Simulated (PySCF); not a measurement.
## Electronic structure of C₄H₁₀B₂ (SMILES BC(B)CC=C) in real space

The calculation's input:

```
{"job": {"kind": "uv", "xc": "CAM-B3LYP", "basis": "def2-SVPD", "nstates": 8, "ntriplets": 3}, "charge": 0, "multiplicity": 1}
B     -0.792913     0.947199     0.930117
C     -0.519556     0.400462    -0.525655
B     -1.941167     0.402360    -1.184421
C      0.192343    -0.959570    -0.543437
C      1.528787    -0.946445     0.135200
C      1.950411    -0.029250     0.983419
H     -0.839701     2.100231     1.127280
H     -1.049407     0.202353     1.795730
H      0.105819     1.131393    -1.048170
H     -2.546003    -0.592856    -1.298614
H     -2.412157     1.407649    -1.552327
H      0.332033    -1.292676    -1.576746
H     -0.431044    -1.710775    -0.049669
H      2.167075    -1.787376    -0.109158
H      1.331703     0.817172     1.250479
H      2.916178    -0.080929     1.457012
```

Command:

```sh
OMP_NUM_THREADS=1 python probes_run.py task.json out
```

Geometry: GFN2-xTB.

Level of theory: PySCF, CAM-B3LYP/def2-SVPD, SCF density, gas phase.

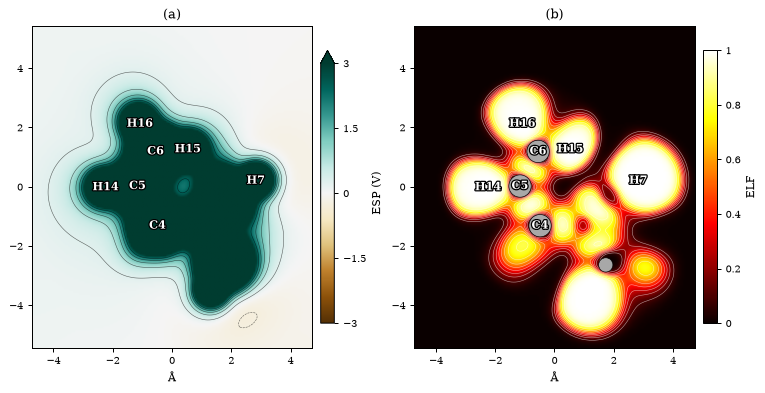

Figure 1. (a) molecular electrostatic potential; (b) electron localisation function on the plane of atoms C4, C5 and C6. Grey discs cover the atomic cores in the ELF map.

> What does the map show?

Atoms in the plane: C and H. C–C (1.32 Å): the ELF peaks at about 0.95 between the atoms: a short, multiple covalent bond. C–H (1.08 Å): the ELF climbs to about 1 towards the hydrogen, as it does in any bond to H; an ordinary covalent bond to hydrogen. C–C (1.50 Å): the ELF peaks at about 0.95 between the atoms, as expected for localised, covalent bonding. The potential has no marked negative region in this plane.

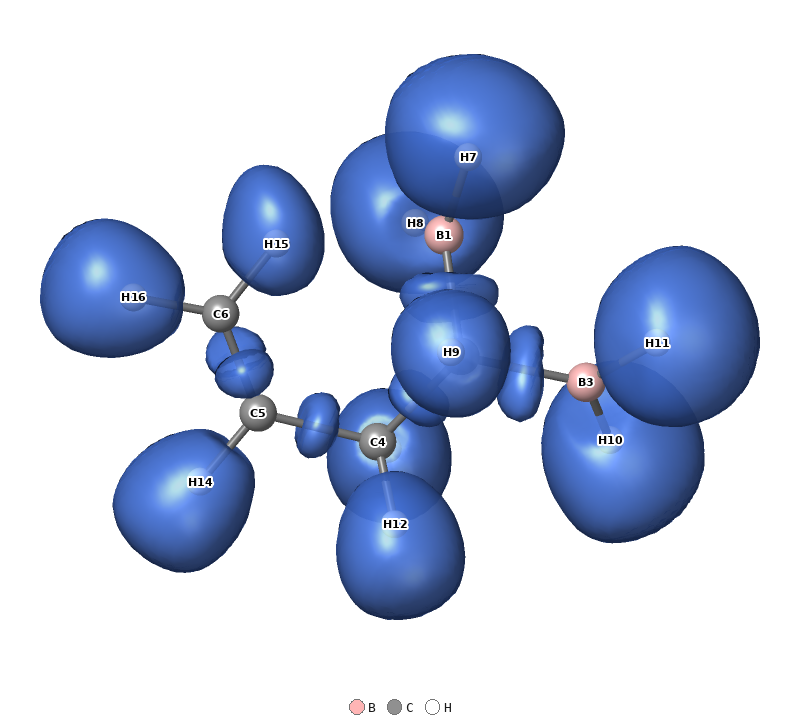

Figure 2. Isosurface of the ELF at 0.85 (blue), seen across its widest extent. Only the valence region is drawn (cores and ρ < 0.01 e/Å³ removed).

> Describe the localisation domains.

At this value the surface marks out two regions between bonded B–C atoms (shared pairs), three regions between bonded C–C atoms (shared pairs) and ten regions around hydrogen nuclei. Along the contacts the grid gives the following. C–B (1.57 Å): the ELF peaks at about 0.95 between the atoms (a covalent bond).

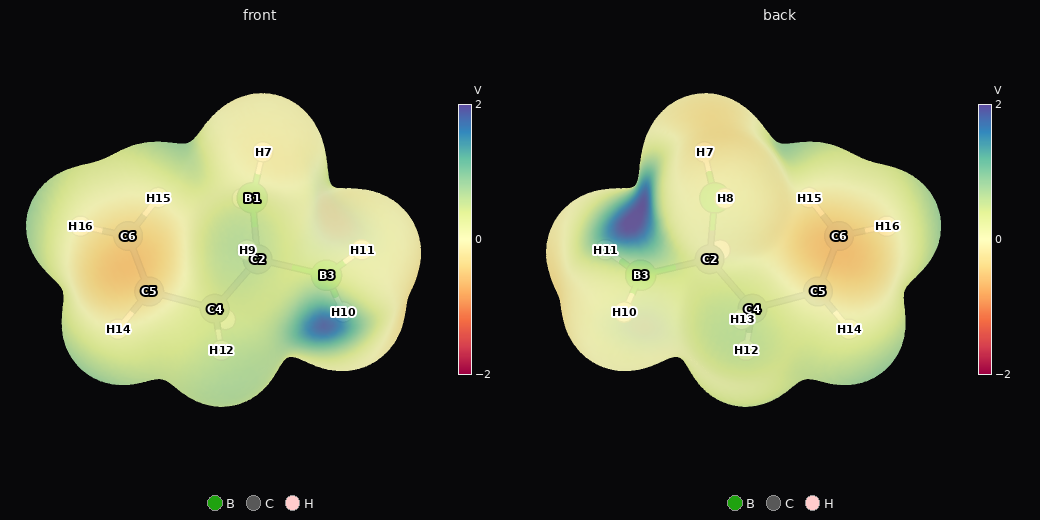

Figure 3. The electrostatic potential painted on the density surface at 0.002 e/bohr³, seen from the front and from behind; red is negative and blue positive.

> Describe the electrostatic potential map.

The most negative region (about −0.6 V) lies over the π face of C5 and C6, the most positive (about +1.9 V) over B1 and B3.

> How polar is the molecule by this calculation?

Its dipole moment is 0.99 D.

A run of the TDDFT CAM-B3LYP/def2-SVPD calculation behind this (16 atoms in its input) took 20 s on one thread of AMD EPYC 9R45, with a peak memory of 0.91 GiB. The host was shared with other jobs, which can slow a run.
